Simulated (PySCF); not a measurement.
**NMR shielding calculation of C7H12**

- system: C7H12 (4-ethylcyclopentene), SMILES CCC1CC=CC1
- method: GIAO OLYP/MINI NMR shielding, non-relativistic, gas phase (PySCF 2.14.0)

The geometry comes from this level: GFN2-xTB. Figures and captions count atoms from 1; the log counts them from 0 in places.

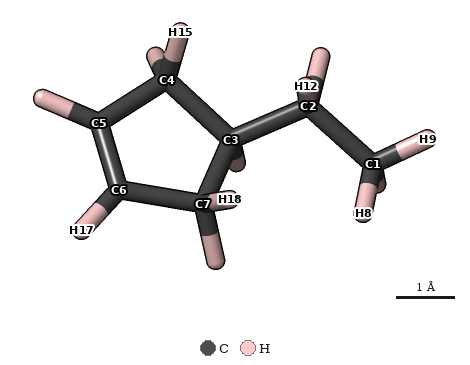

**Figure 1.** The structure as given in the input (stick view, seen at a tilt; atoms are numbered from 1 in the order of the input). Bond lengths as drawn: C–C 1.32 to 1.54 Å and C–H 1.08 to 1.09 Å.

### The input
```
{"job": {"kind": "nmr", "xc": "OLYP", "basis": "MINI", "pop": true}, "charge": 0, "multiplicity": 1}
C      2.431192    -0.364793     0.349067
C      1.327178     0.609233    -0.045890
C      0.014618    -0.105144    -0.356062
C     -1.076772     0.846567    -0.887514
C     -2.335505     0.344000    -0.248482
C     -2.089328    -0.540857     0.700823
C     -0.621314    -0.790829     0.870486
H      2.157294    -0.915782     1.245414
H      3.359826     0.166866     0.543881
H      2.607938    -1.080981    -0.450801
H      1.643350     1.169755    -0.929511
H      1.165782     1.328130     0.761282
H      0.210012    -0.867275    -1.116789
H     -1.133961     0.839881    -1.977067
H     -0.885977     1.877980    -0.574906
H     -3.302517     0.712133    -0.545894
H     -2.818733    -1.030831     1.323140
H     -0.274677    -0.333381     1.802431
H     -0.388212    -1.855423     0.917197
```

The first line tells a small driver script what to run in PySCF; the rest is the geometry in Å.

Run as:
```bash
OMP_NUM_THREADS=1 python <driver script> task.json out
```

### What the program printed
```
coarse grid: 15048 points
cycle   1  E = -271.5260349182  dE =  8.016e-01  |g| = 2.320e-01  |ddm| = 6.448e+00
cycle   2  E = -271.5236505221  dE =  2.384e-03  |g| = 2.481e-01  |ddm| = 8.895e-01
cycle   3  E = -271.5451458641  dE = -2.150e-02  |g| = 1.436e-02  |ddm| = 4.579e-01
cycle   4  E = -271.5451857080  dE = -3.984e-05  |g| = 9.667e-03  |ddm| = 3.948e-02
cycle   5  E = -271.5452094681  dE = -2.376e-05  |g| = 5.050e-03  |ddm| = 2.126e-02
cycle   6  E = -271.5452182182  dE = -8.750e-06  |g| = 3.495e-04  |ddm| = 8.251e-03
final grid: 142920 points
cycle   7  E = -271.5588331870  dE = -3.023e-05  |g| = 1.104e-02  |ddm| = 4.819e-02
cycle   8  E = -271.5588268196  dE =  6.367e-06  |g| = 1.189e-02  |ddm| = 4.272e-02
cycle   9  E = -271.5588764012  dE = -4.958e-05  |g| = 7.076e-04  |ddm| = 2.215e-02
cycle  10  E = -271.5588765649  dE = -1.637e-07  |g| = 1.845e-04  |ddm| = 1.426e-03
cycle  11  E = -271.5588765742  dE = -9.265e-09  |g| = 8.721e-05  |ddm| = 4.079e-04
cycle  12  E = -271.5588765769  dE = -2.643e-09  |g| = 8.244e-06  |ddm| = 1.444e-04
cycle  13  E = -271.5588765769  dE = -2.080e-11  |g| = 1.065e-06  |ddm| = 1.529e-05
```

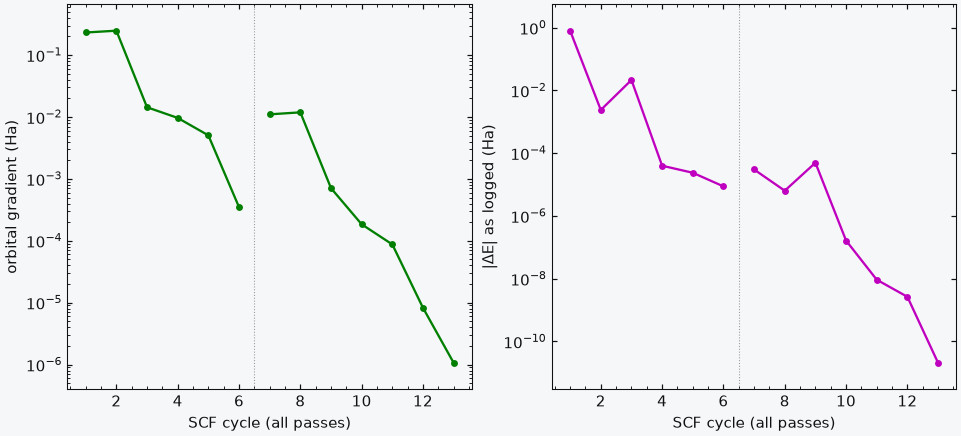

**Figure 2.** Convergence of the self-consistent field: orbital gradient and size of the energy change against the SCF cycle. The dotted line marks the change from a coarse to the final integration grid. The first 6 cycles use a coarse grid, the final grid takes over at cycle 7, and the field converges after 13 cycles in all.

```
converged SCF energy = -271.5588765769

GIAO shielding tensors (ppm)
atom      isotropic    diamagn.    paramagn.     s11        s22        s33       span
  0 C      197.681     236.714     -39.033    189.793    195.544    207.706     17.914
  1 C      188.987     230.920     -41.933    180.958    186.460    199.545     18.587
  2 C      185.271     223.164     -37.893    164.445    188.610    202.757     38.313
  3 C      176.758     232.870     -56.112    157.165    178.873    194.237     37.072
  4 C      112.136     245.951    -133.814     42.249    116.235    177.925    135.676
  5 C      112.144     245.233    -133.089     42.230    116.611    177.591    135.361
  6 C      177.399     231.711     -54.312    161.043    178.453    192.702     31.659
  7 H       29.847      24.329       5.518     23.552     29.944     36.043     12.491
  8 H       29.489      28.456       1.034     23.422     25.889     39.156     15.734
  9 H       29.906      25.616       4.291     24.474     27.557     37.689     13.216
 10 H       28.995      26.655       2.340     21.497     28.840     36.649     15.153
 11 H       29.682      24.720       4.962     23.800     29.550     35.695     11.895
 12 H       28.673      24.265       4.407     24.072     26.743     35.203     11.132
 13 H       28.004      27.004       1.000     21.754     26.026     36.233     14.480
 14 H       28.610      25.144       3.466     22.118     28.376     35.336     13.219
 15 H       24.792      29.378      -4.585     21.947     23.339     29.091      7.145
 16 H       24.796      28.774      -3.978     21.924     23.519     28.946      7.022
 17 H       28.941      24.156       4.785     22.489     29.258     35.076     12.586
 18 H       28.141      25.748       2.394     21.780     27.024     35.620     13.840
```

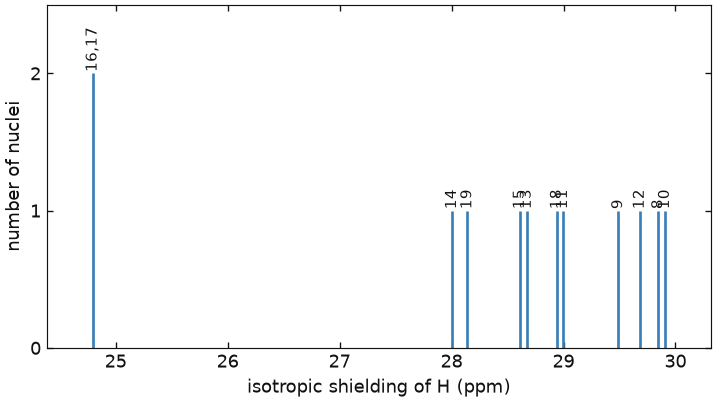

**Figure 3.** Isotropic shieldings of the hydrogen nuclei in this fixed geometry, labelled by atom number; shielding grows to the right, so chemical shift grows to the left. The least shielded is H16 (24.8 ppm), the most shielded H10 (29.9 ppm).

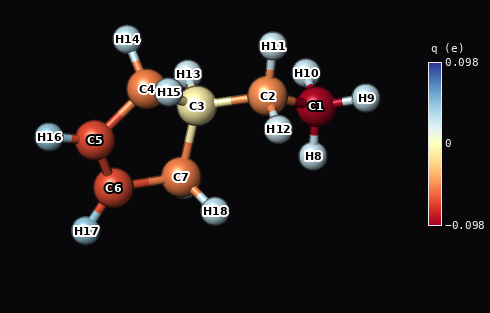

**Figure 4.** Hirshfeld charges, as the colour of each atom (ball-and-stick view, seen at a tilt; atoms are numbered from 1 in the order of the input). By element: C −0.09 to −0.01 and H +0.03 to +0.05 e.

### Results in brief

```csv
quantity,value
outcome,converged
total energy,−271.558877 hartree
HOMO,−7.85 eV
LUMO,−1.94 eV
dipole moment,0.30 D
"isotropic shielding, C",112.1 to 197.7 ppm
"isotropic shielding, H",24.8 to 29.9 ppm
hardware,"1 CPU thread, shared host"
wall time,8.9 s
peak memory,0.4 GiB
```

### Notes

Settings chosen away from the usual ones: OLYP/MINI.

Hardware: one thread of Arm Neoverse V1. The machine was shared with other jobs.
